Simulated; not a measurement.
# TaTi: a closer look at a trial structure, part 3 of 3

This session takes a relaxed cell of TaTi and sets out to compute bands, density of states and charges, tighten the relaxation, compute its phonons and see how the gap depends on the level of theory.

DFT PBE, scalar-relativistic, plane waves, PAW.

**5. Zone-centre modes**

Contents of input.yaml:

```yaml
crystal:
  lattice:
    - [1.4390559185, -2.5816297755, 0.0]
    - [1.4390559185, 2.5816297755, 0.0]
    - [0.0, 0.0, 9.6392684879]
  atoms:
    - { symbol: Ti, position: [0.5, 0.5, 0.25] }
    - { symbol: Ti, position: [0.5, 0.5, 0.75] }
    - { symbol: Ta, position: [0.0, 0.5, 0.0] }
    - { symbol: Ta, position: [0.5, 0.0, 0.5] }
basis:
  ecutwfc: 420
kpoints:
  mp_grid: { grid: [18, 18, 6] }
hamiltonian:
  xc: pbe
scf:
  occupations: { method: fermi_dirac, width: 0.15 }
output:
  eigenvalues: true
phonons:
  method: dfpt
  eigenvectors: true
```

Run with:

```sh
> dft run input.yaml --threads 1 --pin off --max-ram 3072MiB --backend cpu --events-out ev --progress --plain --runs-dir out
```

The log of the run:

```text
Warning: RAYON_NUM_THREADS=1 ignored (pool sized by the plan → 1); use --threads N
band count auto-derived: 31 (N_el = 50.0; filled up to band 25; 30 by the electrons, moments and atoms)
zone centre: on kpoints.mp_grid the ground state, and the responses unless they are solved on pairs of k-points, stand on 656 of the mesh's 1944 k-points, reduced under 2 symmetry operations, with k and −k counted as one. Each operation leaves every solved displacement unchanged or reverses it
Engine: dft, aarch64-unknown-linux-gnu
Pseudopotentials: kind: paw
Pseudopotential: Ti, paw, valence charge 12, recommended cutoff 420 eV (normal), Ti.paw
Pseudopotential: Ta, paw, valence charge 13, recommended cutoff 420 eV (normal), Ta.paw
Functional definition: PBE
  parameter kappa = 0.804
  parameter beta = 0.06672455060314922
  exchange = pbe_x(kappa = kappa, mu = beta*pi^2/3)
  correlation = pbe_c(beta = beta)
Crystal: 4 atoms, lattice volume = 71.622 Å³
Basis set: ecut = 420 eV, 1381 PW (Γ), exchange–correlation on 40×40×144 points (8 copies of the dense FFT grid, shifted against one another)
Bands: 31, of which v1, the nominal top of the filled ones, is band 25 counted from 1 (24 counted from 0)
Symmetry: 8 space group operations
k-points: 656 of 1944 (irreducible under 2 space group operations, time reversal used)
Non-local potential: Ti, projectors of the file, l = 0: 3, l = 1: 2, l = 2: 3, l = 3: 1
Non-local potential: Ta, projectors of the file, l = 0: 3, l = 1: 2, l = 2: 2, l = 3: 1
PAW form: soft (Blöchl's): semilocal exchange-correlation on the pseudo side does not see the compensation charge
PAW one-centre angular grid: Ti, 590 points (default); XC on 64 Gauss nodes
PAW one-centre angular grid: Ta, 590 points (default); XC on 64 Gauss nodes
Initial density: superposition of atomic densities (neutral atoms: chi_scale 0, normalization atom), corrected by the library's trained network
Initial wavefunctions: pseudopotential atomic-orbital guess
Functional: x = pbe(κ = 0.804, μ = 0.2195149727645171), c = pbe(β = 0.06672455060314922)
SCF iter   1: F=—  HF=-24863.721791 eV  |F-HF|=—  |Δ(HF+E_count)|=         —  Δρ=5.14e-3  dr2=1.56e-2  ethr=1.77e-3  ⟨swp⟩=4.0  Hψ=79446  notcnv=0
preconditioner: auto → Kerker (q_TF=auto, 2.570 Å⁻¹)  [metal: Δε(μ)=0.003 eV  Ē_g=3.304 eV  σ=0.150 eV  W_gap=0.00  n_scr=16 (ndim 8)  ℏωp=18.6 eV  f_vac=0.000  D(μ)=5.60/eV (n_scr^D=64)]
SCF iter   2: F=—  HF=-24863.720126 eV  |F-HF|=—  |Δ(HF+E_count)|=   1.66e-3  Δρ=2.89e-3  dr2=4.93e-3  ethr=3.11e-5  ⟨swp⟩=1.1  Hψ=25645  notcnv=0
SCF iter   3: F=—  HF=-24863.719382 eV  |F-HF|=—  |Δ(HF+E_count)|=   7.44e-4  Δρ=4.34e-4  dr2=1.41e-4  ethr=9.86e-6  ⟨swp⟩=2.0  Hψ=25625  notcnv=0
SCF iter   4: F=—  HF=-24863.719363 eV  |F-HF|=—  |Δ(HF+E_count)|=   1.94e-5  Δρ=1.06e-4  dr2=4.55e-6  ethr=2.83e-7  ⟨swp⟩=2.0  Hψ=25931  notcnv=0
SCF iter   5: F=—  HF=-24863.719363 eV  |F-HF|=—  |Δ(HF+E_count)|=   3.33e-7  Δρ=1.52e-5  dr2=1.30e-7  ethr=9.10e-9  ⟨swp⟩=2.5  Hψ=32180  notcnv=0
SCF iter   6: F=—  HF=-24863.719363 eV  |F-HF|=—  |Δ(HF+E_count)|=   2.17e-8  Δρ=3.69e-6  dr2=8.33e-9  ethr=2.60e-10  ⟨swp⟩=2.1  Hψ=32551  notcnv=0
SCF iter   7: F=—  HF=-24863.719363 eV  |F-HF|=—  |Δ(HF+E_count)|=  2.51e-10  Δρ=6.38e-7  dr2=2.34e-10  ethr=1.67e-11  ⟨swp⟩=2.2  Hψ=27640  notcnv=0
SCF iter   8: F=—  HF=-24863.719363 eV  |F-HF|=—  |Δ(HF+E_count)|=  7.28e-12  Δρ=1.83e-7  dr2=3.37e-11  ethr=1.00e-12  ⟨swp⟩=1.1  Hψ=20874  notcnv=0
SCF iter   9: F=-24863.719363 eV  HF=-24863.719363 eV  |F-HF|=7.28e-12  |Δ(HF+E_count)|=  7.28e-12  Δρ=2.41e-8  dr2=2.08e-13  ethr=1.00e-12  ⟨swp⟩=5.2  Hψ=82291  notcnv=0
SCF 1 converged in 9 iterations: F = -24863.719363 eV  dr2 = 2.08e-13
DFPT response loops at Γ: preconditioner auto → Kerker (q_TF=auto, 2.570 Å⁻¹) (partly filled bands, converged f_vac=0.000); β = 1.00, the filter's whole step (`scf.mixing.beta` (0.50) is not read by the response loops under this deck's `scf.mixing.preconditioner`; to damp them name `kerker` or `kerker_dos`, under which they read `scf.mixing.beta`, and type it under 1.00, their step now; both keys bind the ground state too); Broyden in place of MSR1
the response loops of the zone centre start from zero, take more passes and end by a threshold: the memory limit or budget leaves too little room for the subspace of the ground state's own states beside the solves, or none could be made (phonons.method)
```

It took 24 min on 1 thread of Arm Neoverse V2, shared host.

Time ran out before the run ended; nothing from it is used below.

**6. The same geometry with r2SCAN**

Contents of input.yaml:

```yaml
crystal:
  lattice:
    - [1.4465321, -2.5604191, 0.0]
    - [1.4465321, 2.5604191, 0.0]
    - [0.0, 0.0, 9.6245374]
  atoms:
    - { symbol: Ti, position: [0.5, 0.5, 0.25] }
    - { symbol: Ti, position: [0.5, 0.5, 0.75] }
    - { symbol: Ta, position: [0.0, 0.5, 0.0] }
    - { symbol: Ta, position: [0.5, 0.0, 0.5] }
basis:
  ecutwfc: 500
kpoints:
  mp_grid: { grid: [18, 18, 6] }
  band_path:
    path:
      - [[0.0, 0.0, 0.0], [-0.5, 0.5, 0.0], [-0.3297947, 0.6702053, 0.0]]
      - [[0.3297947, 0.3297947, 0.0], [0.0, 0.0, 0.0], [0.0, 0.0, 0.5], [0.3297947, 0.3297947, 0.5]]
      - [[-0.3297947, 0.6702053, 0.5], [-0.5, 0.5, 0.5], [-0.5, 0.5, 0.0]]
      - [[0.0, 0.0, 0.0], [0.0, 0.5, 0.0], [0.0, 0.5, 0.5], [0.0, 0.0, 0.5], [-0.5, 0.5, 0.5]]
    npoints: 14
hamiltonian:
  xc: r2scan
scf:
  occupations: { method: gaussian, width: 0.1 }
  n_extra_bands: 10
output:
  forces: true
  stress: true
  eigenvalues: true
  populations: true
  dos: { projected: true, de: 0.02, nscf_kmesh: { grid: [22, 22, 8] } }
  bader: true
  write_density: true
  write_potential: true
  elf: true
  volumetric_format: npy
```

Run with:

```sh
> dft run input.yaml --threads 1 --pin off --max-ram 3072MiB --backend cpu --events-out ev --progress --plain --runs-dir out
```

The log of the run:

```text
Warning: RAYON_NUM_THREADS=1 ignored (pool sized by the plan → 1); use --threads N
scf.n_extra_bands = 10 over 25 filled bands (N_el = 50.0): the run solves 35 bands
[... 2 set-up lines as earlier in the session ...]
Pseudopotential: Ti, paw, valence charge 12, recommended cutoff 500 eV (meta_gga), Ti.paw
Pseudopotential: Ta, paw, valence charge 13, recommended cutoff 500 eV (meta_gga), Ta.paw
Functional definition: r2SCAN
  parameter k0 = 0.174
  parameter k1 = 0.065
  parameter a1 = 4.9479
  exchange = r2scan_x(k0 = k0, k1 = k1, a1 = a1)
  correlation = r2scan_c
Crystal: 4 atoms, lattice volume = 71.293 Å³
Basis set: ecut = 500 eV, 1823 PW (Γ), exchange–correlation on 96×96×288 points (64 copies of the dense FFT grid, shifted against one another)
Bands: 35, of which v1, the nominal top of the filled ones, is band 25 counted from 1 (24 counted from 0)
[... 2 set-up lines as earlier in the session ...]
k-points: 364 of 1944
[... 3 set-up lines as earlier in the session ...]
PAW frozen core: Ti, regenerated for the run's functional (the file was generated under x = pbe(κ = 0.804, μ = 0.2195149727645171), c = pbe(β = 0.06672455060314922))
PAW frozen core: Ta, regenerated for the run's functional (the file was generated under x = pbe(κ = 0.804, μ = 0.2195149727645171), c = pbe(β = 0.06672455060314922))
PAW one-centre angular grid: Ti, 590 points (default); XC on 160 Gauss nodes
PAW one-centre angular grid: Ta, 590 points (default); XC on 160 Gauss nodes
[... 2 set-up lines as earlier in the session ...]
Functional: x = r2scan, c = r2scan; τ floored in thin density (d = 2e-4 eV/Å³)
SCF iter   1: F=—  HF=-24896.995988 eV  |F-HF|=—  |Δ(HF+E_count)|=         —  Δρ=2.41e-2  dr2=1.00e0  dr2_τ=6.79e-2  ethr=1.77e-3  ⟨swp⟩=4.6  Hψ=49804  notcnv=0  defer=8
preconditioner: auto → Kerker (q_TF=auto, 2.572 Å⁻¹)  [metal: Δε(μ)=0.003 eV  Ē_g=4.460 eV  σ=0.100 eV  W_gap=0.01  n_scr=16 (ndim 8)  ℏωp=18.7 eV  f_vac=0.000  D(μ)=4.43/eV (n_scr^D=52)]
SCF iter   2: F=—  HF=-24897.022888 eV  |F-HF|=—  |Δ(HF+E_count)|=   2.69e-2  Δρ=1.50e-2  dr2=3.52e-1  dr2_τ=4.44e-2  ethr=1.77e-3  ⟨swp⟩=2.2  Hψ=18205  notcnv=0  defer=1088
SCF iter   3: F=—  HF=-24897.005112 eV  |F-HF|=—  |Δ(HF+E_count)|=   1.78e-2  Δρ=4.07e-3  dr2=5.57e-3  dr2_τ=6.81e-4  ethr=7.04e-4  ⟨swp⟩=2.1  Hψ=15845  notcnv=0  defer=1088
SCF iter   4: F=—  HF=-24897.009617 eV  |F-HF|=—  |Δ(HF+E_count)|=   4.50e-3  Δρ=1.91e-3  dr2=6.77e-3  dr2_τ=1.97e-4  ethr=1.11e-5  ⟨swp⟩=3.0  Hψ=21935  notcnv=0  defer=1088
SCF iter   5: F=—  HF=-24897.009140 eV  |F-HF|=—  |Δ(HF+E_count)|=   4.76e-4  Δρ=1.94e-4  dr2=2.03e-5  dr2_τ=1.92e-6  ethr=1.11e-5  ⟨swp⟩=1.9  Hψ=12908  notcnv=0  defer=1088
SCF iter   6: F=—  HF=-24897.009156 eV  |F-HF|=—  |Δ(HF+E_count)|=   1.55e-5  Δρ=6.41e-5  dr2=5.44e-6  dr2_τ=3.07e-7  ethr=4.07e-8  ⟨swp⟩=2.0  Hψ=16360  notcnv=0  defer=1087
SCF iter   7: F=—  HF=-24897.009156 eV  |F-HF|=—  |Δ(HF+E_count)|=   5.53e-8  Δρ=3.03e-5  dr2=1.54e-6  dr2_τ=5.69e-8  ethr=1.09e-8  ⟨swp⟩=2.0  Hψ=14205  notcnv=0  defer=1087
SCF iter   8: F=—  HF=-24897.009156 eV  |F-HF|=—  |Δ(HF+E_count)|=   2.19e-8  Δρ=1.27e-5  dr2=2.35e-7  dr2_τ=1.81e-9  ethr=3.08e-9  ⟨swp⟩=1.0  Hψ=11661  notcnv=0  defer=1087
SCF iter   9: F=-24897.009156 eV  HF=-24897.009156 eV  |F-HF|=2.28e-9  |Δ(HF+E_count)|=   8.50e-9  Δρ=1.69e-6  dr2=3.56e-9  dr2_τ=5.31e-11  ethr=2.00e-10  ⟨swp⟩=12.5  Hψ=73331  notcnv=0
SCF 1 converged in 9 iterations: F = -24897.009156 eV  dr2 = 3.56e-9
NSCF: frozen V_eff on 158 k-points
NSCF: frozen V_eff on 665 k-points
SCF converged after 9 iterations
Free energy (F): -24897.009156 eV
Harris-Foulkes:  -24897.009156 eV  (|F-HF|=2.28e-9)
Internal energy: -24896.983330 eV  (E = F + TS)
E sigma→0 (E₀):  -24896.996243 eV
Entropy (-TS):   -0.025825 eV (-6.456 meV/atom)
Fermi energy:    15.820084 eV
--- Per-component energies (eV) ---
  E_band       = -583.307760
  E_kinetic    = 1278.394788
  E_local      = -2748.712646  (includes V_loc(G=0)·N_el)
  E_nonlocal   = 45.081807
  E_hartree    = 1055.585263
  E_xc         = -594.007443
  E_vxc        = -709.153568  (∫ρ·V_xc dr)
  E_paw        = -18959.331635  (= ΣΔE_a)
  E_vpaw       = -600.956307  (= ΣTr[D̂ρ^β])
  E_aug_tail   = 0.000338  (compensation charges beyond the density's cutoff)
  E_vtau       = 40.868714  (kinetic-family band-sum trace: ∫τ·v_τ [+ j·A + Jᵃ·Aᵃ] dr)
  E_ewald      = -4971.974327
  E_core_change = -2.019475  (= ΣΔE_core)
  E_smearing   = -0.025825  (= −TS)
  E_closure    = -0.000000  (closes the sum)
  Σ components = -24897.009156   (vs F -24897.009156, Δ=0.00e0)
--- Forces (eV/Å), atoms counted from 1 ---
  atom   1  Ti     0.00000000     0.00000000     0.00000000
  atom   2  Ti     0.00000000     0.00000000     0.00000000
  atom   3  Ta     0.00000000     0.00000000     0.00000000
  atom   4  Ta     0.00000000    -0.00000000     0.00000000
  max |Σ_I F_I| component: 3.16e-30 eV/Å
--- Stress (GPa, compression-positive) ---
       -1.712530       0.000000       0.000000
        0.000000      -1.468176       0.000000
        0.000000       0.000000      -1.570484
  P = ⅓ Tr σ = -1.5837 GPa (-15.837 kbar)
--- Band table (eV; the first three rows and the last of 364) ---
  k-point 0: bands = ["-53.2072", "-53.2070", "-43.0616", "-43.0605", "-19.3958", "-19.1854", "-18.6462", "-18.6368", "-18.5385", "-18.5374", "-18.2620", "-18.0227", "-18.0066", "-17.9916", "-17.9874", "-17.9844", "8.2747", "9.5419", "11.3472", "12.1910", "14.9718", "15.7669", "15.9922", "16.4517", "16.5334", "16.7469", "17.0896", "17.2799", "17.3329", "17.5098", "17.7755", "17.7838", "17.9297", "18.1800", "18.5747"]
  k-point 1: bands = ["-53.2072", "-53.2070", "-43.0615", "-43.0606", "-19.3840", "-19.2027", "-18.6456", "-18.6374", "-18.5385", "-18.5375", "-18.2427", "-18.0364", "-18.0055", "-17.9925", "-17.9873", "-17.9846", "8.3338", "9.4035", "11.4680", "12.1679", "15.0415", "15.7634", "15.9565", "16.3116", "16.5675", "16.7543", "17.0951", "17.2998", "17.4159", "17.5441", "17.7386", "17.7520", "17.9105", "18.1190", "18.5824"]
  k-point 2: bands = ["-53.2071", "-53.2070", "-43.0613", "-43.0608", "-19.3506", "-19.2469", "-18.6438", "-18.6391", "-18.5384", "-18.5378", "-18.1933", "-18.0752", "-18.0027", "-17.9951", "-17.9868", "-17.9852", "8.5057", "9.0980", "11.7155", "12.0905", "15.2471", "15.7401", "15.8934", "16.0313", "16.5886", "16.7049", "17.2250", "17.3846", "17.5582", "17.6195", "17.6432", "17.6729", "17.8471", "17.9689", "18.6093"]
  k-point 363: bands = ["-53.1282", "-53.1282", "-42.9861", "-42.9861", "-19.6089", "-19.6089", "-19.1216", "-19.1216", "-18.7646", "-18.7646", "-18.4164", "-18.4164", "-18.1344", "-18.1344", "-18.0868", "-18.0868", "12.1131", "12.1131", "12.7860", "12.7860", "14.3322", "14.3322", "14.7696", "14.7696", "16.3491", "16.3491", "16.6490", "16.6490", "18.4962", "18.4962", "19.6252", "19.6252", "19.7029", "19.7029", "20.8544"]
--- Löwdin populations: 4 sites ---
  site symbol       q [e]
     0     Ti     11.6722
     1     Ti     11.6722
     2     Ta     13.0949
     3     Ta     13.0949
  spilling = 0.009316 (of n_electrons = 50.000000)
--- Bader charges: 4 sites ---
  site symbol  charge [e]  shift [e]
     0     Ti      0.7184     0.0026
     1     Ti      0.7184     0.0026
     2     Ta     -0.7184     0.0026
     3     Ta     -0.7184     0.0026
  estimated error of the sums over rays = 7.0e-4 e
```

Wall time 4.5 min (1 thread of Arm Neoverse V2, shared host); peak memory 1.6 GiB.

Site by site:

```tsv
atom	Löwdin electrons	Bader charge (e)	Bader volume (Å³)
Ti1	11.67	+0.72	13.3
Ti2	11.67	+0.72	13.3
Ta3	13.09	-0.72	22.3
Ta4	13.09	-0.72	22.3
```

The Löwdin counts miss 0.47 of the 50 electrons, which the atomic orbitals do not span, so they are no charges.

bands.tsv at the labelled points (eV, zero at the Fermi level; the bands nearest the Fermi level):

```tsv
point	band 21	band 22	band 23	band 24	band 25	band 26	band 27	band 28
Γ	-0.85	-0.05	0.17	0.63	0.71	0.93	1.27	1.46
Y	-1.78	-1.57	-1.11	-0.99	-0.57	0.15	1.32	1.81
C0	-1.60	-1.50	-1.48	-1.25	-0.76	-0.41	0.54	0.59
Σ0	-1.60	-1.50	-1.48	-1.25	-0.76	-0.41	0.54	0.59
Γ	-0.85	-0.05	0.17	0.63	0.71	0.93	1.27	1.46
Z	-0.27	-0.27	0.05	0.05	0.81	0.81	1.61	1.61
A0	-1.59	-1.59	-1.42	-1.42	-0.62	-0.62	0.51	0.51
E0	-1.59	-1.59	-1.42	-1.42	-0.62	-0.62	0.51	0.51
T	-1.49	-1.49	-1.05	-1.05	0.53	0.53	0.83	0.83
Y	-1.78	-1.57	-1.11	-0.99	-0.57	0.15	1.32	1.81
Γ	-0.85	-0.05	0.17	0.63	0.71	0.93	1.27	1.46
S	-2.33	-1.56	-1.09	-0.35	0.36	0.93	1.00	1.99
R	-1.71	-1.41	-1.18	-1.15	0.54	0.88	1.17	1.40
Z	-0.27	-0.27	0.05	0.05	0.81	0.81	1.61	1.61
T	-1.49	-1.49	-1.05	-1.05	0.53	0.53	0.83	0.83
```

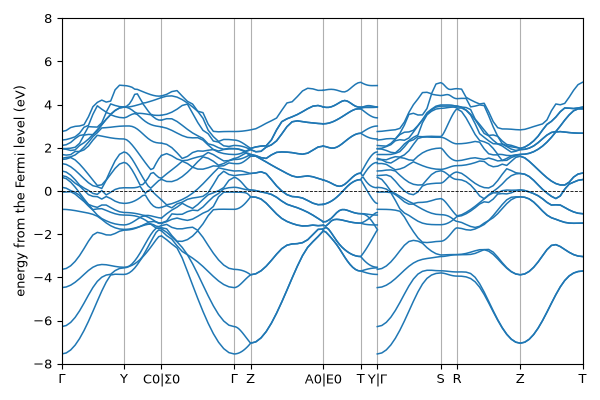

Bands along the path. Deeper bands lie below the window drawn.

Counts of states by energy window (eV from the Fermi level), total and by projection:

| from | to | total | Ti 4s | Ti 3d | Ta 6s | Ta 5d |
| --- | --- | --- | --- | --- | --- | --- |
| -7 | -6 | 0.34 | 0.11 | 0.00 | 0.19 | 0.01 |
| -6 | -5 | 0.52 | 0.14 | 0.02 | 0.29 | 0.03 |
| -5 | -4 | 0.84 | 0.23 | 0.07 | 0.35 | 0.14 |
| -4 | -3 | 2.49 | 0.47 | 0.40 | 0.41 | 1.12 |
| -3 | -2 | 3.53 | 0.30 | 0.94 | 0.19 | 2.00 |
| -2 | -1 | 4.35 | 0.08 | 1.62 | 0.10 | 2.38 |
| -1 | 0 | 5.83 | 0.12 | 2.70 | 0.15 | 2.53 |
| 0 | 1 | 4.14 | 0.18 | 2.27 | 0.09 | 1.18 |
| 1 | 2 | 3.76 | 0.04 | 2.27 | 0.04 | 1.29 |

The solved bands begin to run out at 2.7 eV, so nothing above is shown.

Below -7 eV lie 32 or so more states.

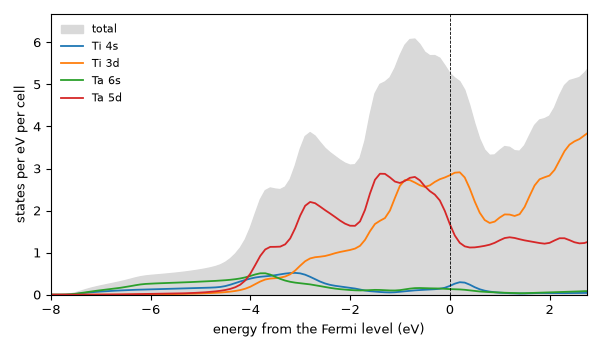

Total and projected density of states, smoothed over about 0.40 eV.

The maps below are laid out on this run's own conventional cell (a, b, c = 2.893, 5.121, 9.625 Å).

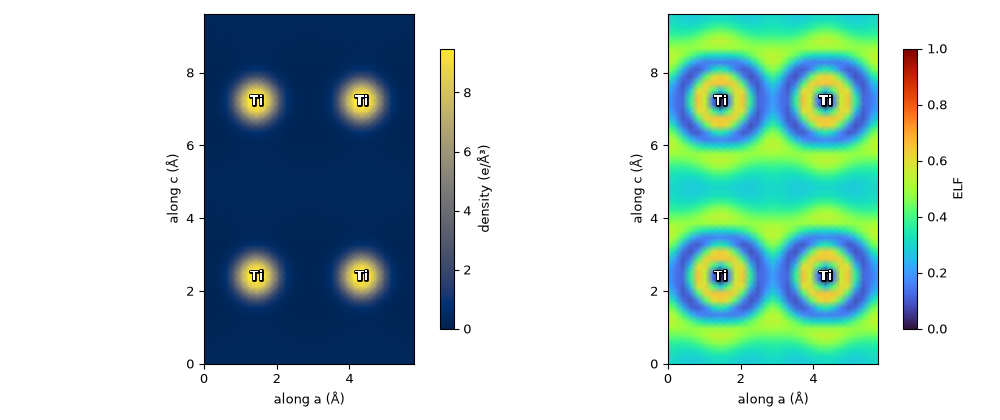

Density (left) and ELF (right) in a lattice plane of the grid's cell (edges 2.89 and 9.62 Å, at 0.000 of the third edge), which holds Ti. Only atoms in the plane are labelled. Both are smooth fields of the valence electrons: close to the nuclei they are not physical.

Outside the cores ELF peaks at 0.61 between the atoms, 1.8 Å from Ta.

**7. The levels side by side**

```tsv
level	gap (eV)	pressure (GPa)	CPU time	against the first
PBE	0.00	0.0	2.6 min	× 1
r2SCAN	0.00	-1.6	4.5 min	× 1.8
```

All at the geometry relaxed with the first.

**8. Results**

The summary covers parts 1 to 3.

| quantity | value |
| --- | --- |
| gap | none (metal) |
| states at the Fermi level | 5.10 per eV per cell |
| Bader charges | Ti +0.62, Ta -0.62 e |
| gap (r2SCAN) | none (metal) |
| states at the Fermi level (r2SCAN) | 5.06 per eV per cell |
| Bader charges (r2SCAN) | Ti +0.72, Ta -0.72 e |

It comes out metallic. Of the projected weight within 0.25 eV of the Fermi level, the largest part is Ti 3d (57 %) and Ta 5d (35 %). Bader charges reach 0.6 e, so charge transfer in this metal is moderate. All levels find a metal. At this fixed cell r2SCAN gives -1.6 GPa, so it would relax to a smaller volume. Spin-orbit coupling is left out, which matters for the bands of Ta.
